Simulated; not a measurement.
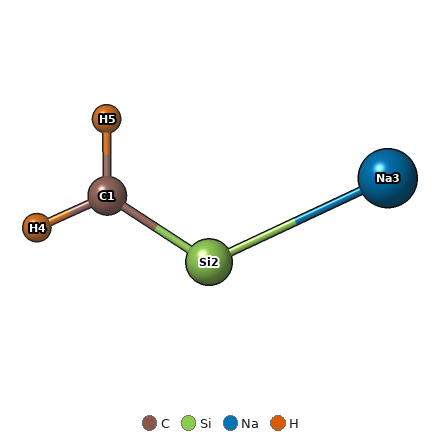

The system is CH₂NaSi, SMILES C=[Si][Na], spin multiplicity 2; the picture shows the reference structure. The first coordinate is: angle H4–C1–Si2; the second: dihedral H4–C1–Si2–Na3. Nothing is relaxed (all other coordinates rigid). Grid: 11 × 12 points; 121 points were computed and 11 follow by symmetry. Points are written as (first, second). Energies are in kJ/mol, from the lowest grid point. Energies and slopes of some neighbouring points disagree (a jump in structure or state, or too coarse a mesh). Method: UKS PBE0-D4/def2-TZVP.

Its coordinates:

```xyz
5

C    -0.5213    0.5753   -0.4189
Si   -0.2983   -1.0315    0.1764
Na    2.0282   -1.8050    1.4976
H    -1.4256    0.8922   -0.9373
H     0.2171    1.3691   -0.3178
```

Range: angle H4–C1–Si2 from 77.8 to 167.8°; dihedral H4–C1–Si2–Na3 from −180 to 150°.

### What will the energy surface look like?

The lowest grid point is at (122.8°, −180°). Some other grid points that lie below all their computed neighbours, which need not make them true minima: (122.8°, 0°) (0.05 kJ/mol higher). The highest grid point, (167.8°, 90°), lies 164 kJ/mol above the lowest.

```csv
"dihedral H4–C1–Si2–Na3 ↓, angle H4–C1–Si2 →",77.8,86.8,95.8,104.8,113.8,122.8,131.8,140.8,149.8,158.8,167.8
150,123,81,48,23,8,3,8,24,51,89,136
120,131,90,57,33,18,14,19,35,62,100,148
90,147,107,74,49,33,27,32,48,76,114,164
60,137,95,61,36,20,14,18,34,60,97,145
30,122,81,48,24,9,3,8,23,49,86,133
0,117,77,45,21,5,0,5,20,46,83,130
−30,122,81,48,24,9,3,8,23,49,86,133
−60,137,95,61,36,20,14,18,34,60,97,145
−90,147,107,74,48,33,27,32,48,76,114,164
−120,131,90,57,33,18,14,19,35,62,100,148
−150,123,81,48,23,8,3,8,24,51,89,136
−180,122,79,45,21,5,0,5,21,48,86,133
```

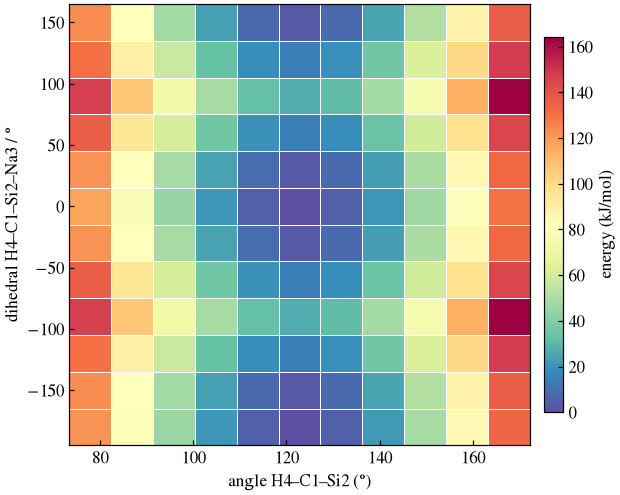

The picture shows one coloured cell a grid point.

The whole map (121 points run) took 13 min on 1 thread of Intel(R) Xeon(R) Platinum 8488C (Sapphire Rapids), with other jobs on the host.
